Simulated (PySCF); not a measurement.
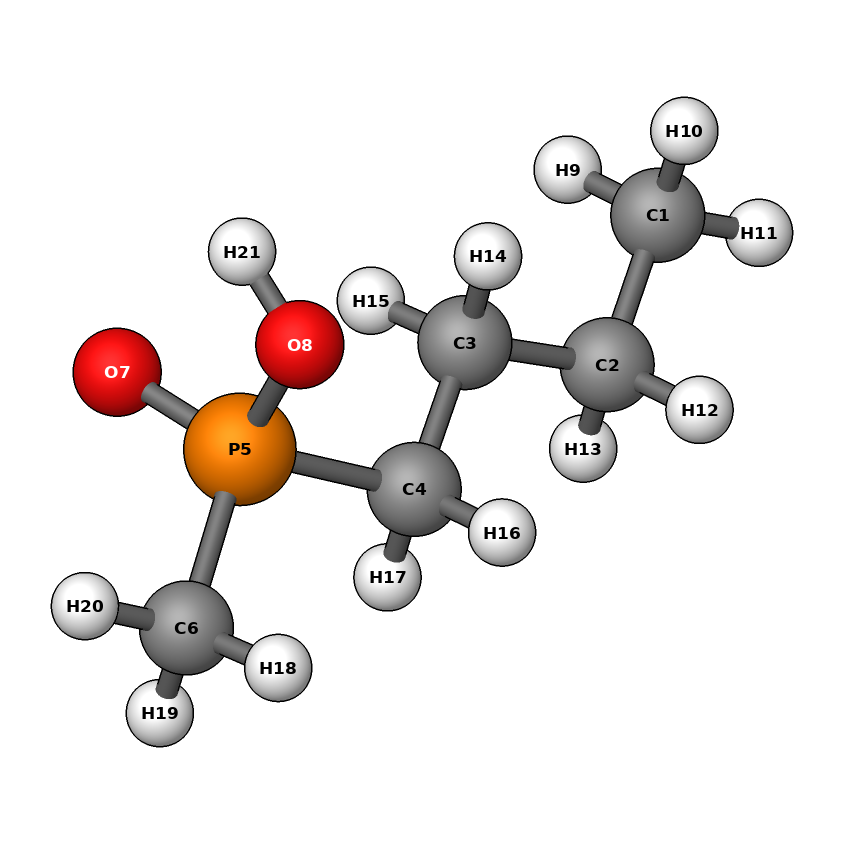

Computed geometry: GFN2-xTB optimisation. No frequency run is at hand to confirm it as a minimum. Level of theory: GIAO PBE0/pcSseg-1 NMR shielding, non-relativistic, gas phase (PySCF 2.14.0). Principal shieldings σ11 ≤ σ22 ≤ σ33, span Ω = σ33 − σ11, skew κ = 3(σiso − σ22)/Ω.

Give the shielding tensors of the C atoms.

```csv
atom,σ11,σ22,σ33,σiso,Ω,κ
C1,158.1,163.5,187.8,169.8,29.7,0.64
C2,145.2,154.7,172.7,157.5,27.5,0.31
C3,146.9,158.9,175.9,160.5,29.0,0.17
C4,132.5,141.7,174.0,149.4,41.5,0.55
C6,153.2,153.9,191.5,166.2,38.3,0.97
```

Shieldings and span in ppm.

The geometry is semi-empirical. Around P such bond lengths and angles can be off by a tenth of an ångström or more and by several degrees, and values that hang on the shape move with them.

Timing: the PBE0/pcSseg-1 NMR shielding run behind this (21 atoms in its input) took 1.7 min of wall time on one thread (processor not recorded).
